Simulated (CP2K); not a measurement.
# CHF2NZn (SMILES [H]/N=[C](/F)[Zn][F]): PM6

What is the energy difference between two shapes of CHF2NZn at PM6? 

Program for the calculation: CP2K 2026.2.

8 further runs of the same task are left out: 2 that didn't finish, 6 set aside as unsound or not needed.

## (1) The molecule

The species is CHF2NZn (6 atoms), meant as a singlet with charge 0. As SMILES, `[H]/N=[C](/F)[Zn][F]`. The shape comes from GFN2-xTB, which is rough for such elements, and wasn't checked as a minimum.

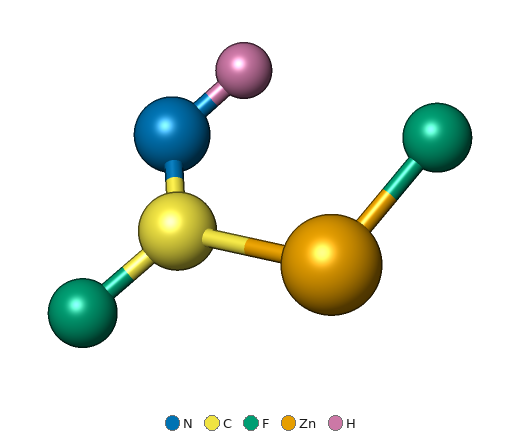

Viewed from a chosen angle; nitrogen blue, carbon yellow, fluorine teal, zinc amber, hydrogen pink.

## (2) Energy and gradient at PM6

The input, molecule.xyz:

```xyz
6

N      0.534570    -0.443350     1.043160
C     -0.113960    -0.784300     0.053560
F     -0.441480    -2.055420    -0.088550
Zn    -0.685420     0.596530    -1.355410
F     -0.090920     2.159850    -0.825260
H      0.797210     0.526690     1.172490
```

The input, gas.inp:

```
&GLOBAL
    PROJECT_NAME gas
    RUN_TYPE ENERGY_FORCE
    PRINT_LEVEL MEDIUM
&END GLOBAL
&FORCE_EVAL
    METHOD Quickstep
    &DFT
        &QS
            METHOD PM6
            EPS_DEFAULT 1.0E-10
            &SE
                &COULOMB
                    CUTOFF [angstrom] 50
                    RC_RANGE [angstrom] 0
                &END COULOMB
                &EXCHANGE
                    CUTOFF [angstrom] 50
                    RC_RANGE [angstrom] 0
                &END EXCHANGE
            &END SE
        &END QS
        &POISSON
            PERIODIC NONE
            POISSON_SOLVER ANALYTIC
        &END POISSON
        &SCF
            SCF_GUESS ATOMIC
            EPS_SCF 1.0E-06
            MAX_SCF 50
            &OT
                MINIMIZER DIIS
                PRECONDITIONER FULL_ALL
            &END OT
            &OUTER_SCF
                EPS_SCF 1.0E-06
                MAX_SCF 8
            &END OUTER_SCF
        &END SCF
        &PRINT
            &MOMENTS
                PERIODIC F
                REFERENCE COM
                MAX_MOMENT 1
            &END MOMENTS
            &MO_CUBES
                NLUMO 5
                NHOMO -1
                WRITE_CUBE F
            &END MO_CUBES
            &HIRSHFELD OFF
            &END HIRSHFELD
        &END PRINT
    &END DFT
    &SUBSYS
        &CELL
            ABC 17.5 20.2 18.5
            PERIODIC NONE
        &END CELL
        &TOPOLOGY
            COORD_FILE_NAME molecule.xyz
            COORD_FILE_FORMAT XYZ
            &CENTER_COORDINATES
            &END CENTER_COORDINATES
        &END TOPOLOGY
    &END SUBSYS
    &PRINT
        &FORCES ON
        &END FORCES
    &END PRINT
&END FORCE_EVAL
```

The run is started by

```
$ OMP_NUM_THREADS=1 cp2k.psmp gas.inp > gas.out
```

Output:

```text
CP2K| version string:                                       CP2K version 2026.2
[...]
 GLOBAL| Method name                                                        CP2K
[...]
 GLOBAL| Run type                                                   ENERGY_FORCE
[...]
                             - Atoms:                                          6
[...]
                             - Spherical basis functions:                     21
[...]
 Number of electrons:                                                         26
[...]
     1 OT DIIS     0.15E+00    0.0     0.33756132       -43.6433299107 -4.36E+01
[...]
    34 OT DIIS     0.15E+00    0.0     0.00000087       -47.2388427090 -3.59E-11
  *** SCF run converged in    34 steps ***
  Core-core repulsion energy [eV]:                           1458.95123145328785
  Core Hamiltonian energy [eV]:                             -2147.49071377589280
  Two-electron integral energy [eV]:                        -1193.78959914526195
  Electronic energy [eV]:                                   -2744.38551334852355
  Total energy [eV]:                                        -1285.43428189523593
  Atomic reference energy [eV]:                              1282.64939620763721
  Heat of formation [kcal/mol]:                               -64.22099469345773
[...]
 SE_DIPOLE| Moment [Debye]          1.50845474       1.01785948       2.29658124
 SE_DIPOLE| Derivative [a.u.]       0.00000000       0.00000000       0.00000000
 *** WARNING in qs_scf_post_se.F:140 :: Printing of MO cube files not ***
 *** implemented for Semi-Empirical method.                           ***
 ENERGY| Total FORCE_EVAL ( QS ) energy [hartree]            -47.238842709067825
 FORCES| Atomic forces [hartree/bohr]
 FORCES|   Atom     x               y               z               |f|
 FORCES|      1  2.78135585E-02  1.35540241E-02  4.25389822E-02   5.26010514E-02
 FORCES|      2 -3.38628359E-02  1.64771947E-03 -5.77837590E-02   6.69952942E-02
 FORCES|      3 -4.79302211E-03 -4.64103636E-03 -6.65754050E-03   9.42523872E-03
 FORCES|      4  1.43733064E-02  2.28592947E-03  2.40677052E-02   2.81259995E-02
 FORCES|      5 -1.16881248E-02 -1.62207719E-02 -1.49879655E-02   2.49872930E-02
 FORCES|      6  8.15711795E-03  3.37413525E-03  1.28225775E-02   1.55673330E-02
 FORCES| Sum     3.05311332E-16 -7.21644966E-16  5.55111512E-17
 FORCES| Total atomic force                                       7.85536730E-16
[...]
```

Run time: 1.5 s. Hardware: 1 thread of AMD EPYC 7R43 (Zen 3), shared host; peak memory 0.18 GiB.

## (3) The distorted shape at the same level

The input, molecule.xyz:

```xyz
6

N      0.607537    -0.507897     1.139295
C     -0.168063    -0.722561     0.139677
F     -0.539067    -2.057106     0.002108
Zn    -0.520667     0.586572    -1.362227
F     -0.123639     2.234731    -0.871721
H      0.815301     0.455735     1.098072
```

The input, molecule.inp:

```
&GLOBAL
  PROJECT molecule
  RUN_TYPE ENERGY_FORCE
  PRINT_LEVEL MEDIUM
&END

&FORCE_EVAL
  METHOD Quickstep
  &DFT
    ! Quickstep
    &QS
      METHOD PM6
      EPS_DEFAULT 1.0E-10
      &SE
        &COULOMB
          CUTOFF [angstrom] 50
          RC_RANGE [angstrom] 0
        &END
        &EXCHANGE
          CUTOFF [angstrom] 50
          RC_RANGE [angstrom] 0
        &END
      &END
    &END
    ! isolated system
    &POISSON
      PERIODIC NONE
      POISSON_SOLVER ANALYTIC
    &END
    &SCF
      SCF_GUESS ATOMIC
      EPS_SCF 1.0E-06
      MAX_SCF 50
      &OT
        MINIMIZER DIIS
        PRECONDITIONER FULL_ALL
      &END
      &OUTER_SCF
        EPS_SCF 1.0E-06
        MAX_SCF 8
      &END
    &END
    ! extra output
    &PRINT
      &MOMENTS
        PERIODIC F
        REFERENCE COM
        MAX_MOMENT 1
      &END
      &MO_CUBES
        NLUMO 5
        NHOMO -1
        WRITE_CUBE F
      &END
      &HIRSHFELD OFF
      &END
    &END
  &END
  &SUBSYS
    &CELL
      ABC 17.4 20.3 18.5
      PERIODIC NONE
    &END
    &TOPOLOGY
      COORD_FILE_NAME molecule.xyz
      COORD_FILE_FORMAT XYZ
      &CENTER_COORDINATES
      &END
    &END
  &END
  ! extra output
  &PRINT
    &FORCES ON
    &END
  &END
&END
```

The run is started by

```
$ OMP_NUM_THREADS=1 cp2k.psmp -i molecule.inp > molecule.out 2>&1
```

Output:

```text
CP2K| version string:                                       CP2K version 2026.2
[...]
 GLOBAL| Method name                                                        CP2K
[...]
 GLOBAL| Run type                                                   ENERGY_FORCE
[...]
                             - Atoms:                                          6
[...]
                             - Spherical basis functions:                     21
[...]
 Number of electrons:                                                         26
[...]
     1 OT DIIS     0.15E+00    0.0     0.33833389       -43.7669253617 -4.38E+01
[...]
    33 OT DIIS     0.15E+00    0.0     0.00000075       -47.2293975116 -4.49E-11
  *** SCF run converged in    33 steps ***
  Core-core repulsion energy [eV]:                           1430.11903496676791
  Core Hamiltonian energy [eV]:                             -2147.30299848079630
  Two-electron integral energy [eV]:                        -1135.98660297870470
  Electronic energy [eV]:                                   -2715.29629997014899
  Total energy [eV]:                                        -1285.17726500338108
  Atomic reference energy [eV]:                              1282.64939620763721
  Heat of formation [kcal/mol]:                               -58.29404389564092
[...]
 SE_DIPOLE| Moment [Debye]          1.31790165       0.73389499       3.36805066
 SE_DIPOLE| Derivative [a.u.]       0.00000000       0.00000000       0.00000000
 *** WARNING in qs_scf_post_se.F:140 :: Printing of MO cube files not ***
 *** implemented for Semi-Empirical method.                           ***
 ENERGY| Total FORCE_EVAL ( QS ) energy [hartree]            -47.229397511676439
 FORCES| Atomic forces [hartree/bohr]
 FORCES|   Atom     x               y               z               |f|
 FORCES|      1 -2.46452910E-02 -2.10709279E-03 -2.29174319E-02   3.37200073E-02
 FORCES|      2 -5.50773250E-03 -5.67259979E-02 -2.32410838E-02   6.15493455E-02
 FORCES|      3  4.65020566E-03  4.53871043E-02 -1.66094833E-03   4.56549274E-02
 FORCES|      4  5.09961176E-03  5.99493527E-03  3.23496674E-02   3.32933367E-02
 FORCES|      5 -7.84994972E-03 -1.97193097E-02 -1.64388148E-02   2.68459963E-02
 FORCES|      6  2.82531558E-02  2.71703608E-02  3.19086115E-02   5.05433359E-02
 FORCES| Sum    -1.38777878E-17 -1.18655086E-15 -1.38777878E-16
 FORCES| Total atomic force                                       1.19471956E-15
[...]
```

Run time: 1.4 s. Hardware: 1 thread of AMD EPYC 7R43 (Zen 3), shared host; peak memory 0.18 GiB.

## (4) Summary of results

At PM6:

```
                                                  quantity           value
                                 first shape: total energy    -47.23884 Eh
                                first shape: dipole moment          2.93 D
    first shape: heat of formation at this unrelaxed shape  -64.2 kcal/mol
                     first shape: largest force on an atom      3.445 eV/Å
                             distorted shape: total energy    -47.22940 Eh
                            distorted shape: dipole moment          3.69 D
distorted shape: heat of formation at this unrelaxed shape  -58.3 kcal/mol
                 distorted shape: largest force on an atom      3.165 eV/Å
                    energy change with the atoms displaced        0.257 eV
```

**Reading.** With the atoms displaced the energy rises by 0.26 eV (24.8 kJ/mol). The first shape isn't relaxed at this level, so the change isn't measured from a minimum. The largest force (first shape) is 3.45 eV/Å: the shape isn't a stationary point for this species at this level.
